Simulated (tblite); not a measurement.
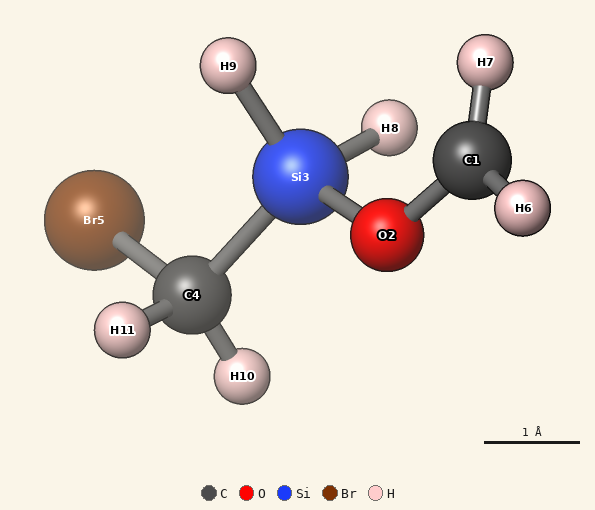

Fig. 1: The input geometry (ball-and-stick view, seen at a tilt; atoms are numbered from 1 in the order of the input). Bond lengths as drawn: Br–C 1.95 Å, C–H 1.08 to 1.09 Å, C–O 1.36 Å, C–Si 1.84 Å, H–Si 1.49 Å and O–Si 1.67 Å.

**C₂H₆BrOSi: property calculation**

C₂H₆BrOSi, multiplicity 4, computed with GFN1-xTB, U-SCC (tblite 0.8.0).

The input (run.py)
```python
import json
import numpy as np
from tblite.interface import Calculator
from rdkit import Chem
from rdkit.Chem import AllChem

mol = Chem.AddHs(Chem.MolFromSmiles('[CH2]O[SiH2]CBr'))
AllChem.EmbedMolecule(mol, randomSeed=5771)
AllChem.MMFFOptimizeMolecule(mol, maxIters=500)
symbols = [a.GetSymbol() for a in mol.GetAtoms()]
numbers = np.array([a.GetAtomicNum() for a in mol.GetAtoms()])
positions = mol.GetConformer().GetPositions() / 0.5291772

def energy(solvent=None):
    calculator = Calculator("GFN1-xTB", numbers, positions, charge=0, uhf=3)
    calculator.set("verbosity", 0)
    calculator.add("spin-polarization", 1.0)
    if solvent:
        calculator.add("gbsa-solvation", solvent)
    return calculator.singlepoint()

result = energy()
solvents = ["dmso", "ch2cl2", "acetone", "water", "cs2", "chcl3", "toluene", "thf"]
runs = [energy(s) for s in solvents]
print(f"gas phase: E = {result.get('energy'):.8f} Eh, dipole {np.linalg.norm(result.get('dipole')) * 2.541746:.3f} D")
print("solvent          dG(solv)/eV   dipole/D")
for s, x in zip(solvents, runs):
    print(f"{s:<14} {(x.get('energy') - result.get('energy')) * 27.211386:12.4f} {np.linalg.norm(x.get('dipole')) * 2.541746:12.3f}")
out = {k: np.asarray(result.get(k)).tolist() for k in ("energy", "gradient", "charges", "dipole", "orbital-energies", "orbital-occupations")}
out.update(symbols=symbols, positions=(positions * 0.529177210903).tolist(), state_energies=[float(x.get("energy")) for x in runs], state_dipoles=[float(np.linalg.norm(x.get("dipole"))) for x in runs])
json.dump(out, open("results.json", "w"))
```

Machine: 1 thread of Arm Neoverse V2, 24 GiB of memory available, shared host.

Launch command:
```bash
python run.py
```

What the program printed
```
gas phase: E = -17.72434455 Eh, dipole 2.754 D
solvent          dG(solv)/eV   dipole/D
dmso                -0.2004        2.784
ch2cl2              -0.2480        2.749
acetone             -0.1404        2.762
water               -0.0248        2.811
cs2                 -0.1009        2.783
chcl3               -0.2480        2.749
toluene             -0.2327        2.760
thf                 -0.2400        2.776
```

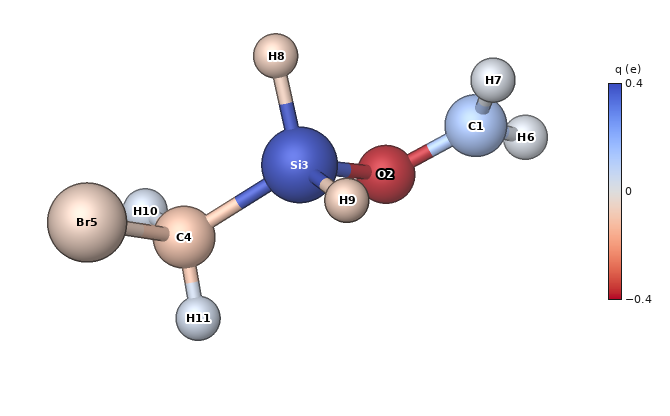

Fig. 2: Mulliken charges, as the colour of each atom (ball-and-stick view, seen at a tilt; atoms are numbered from 1 in the order of the input). By element: C −0.10 to +0.14, O −0.38, Si +0.38, Br −0.06 and H −0.07 to +0.05 e.

Results in brief

```json
{"quantity": "outcome", "value": "converged"}
{"quantity": "total energy", "value": "−17.724345 hartree"}
{"quantity": "basis functions", "value": "42"}
{"quantity": "largest force", "value": "4.837 eV/Å"}
{"quantity": "dipole moment", "value": "2.75 D"}
{"quantity": "peak memory", "value": "0.11 GiB"}
```

Run time: the tblite run behind this (11 atoms in its input) took 0.26 s of wall time on one thread of Arm Neoverse V2. The machine was shared, so the time is rough.
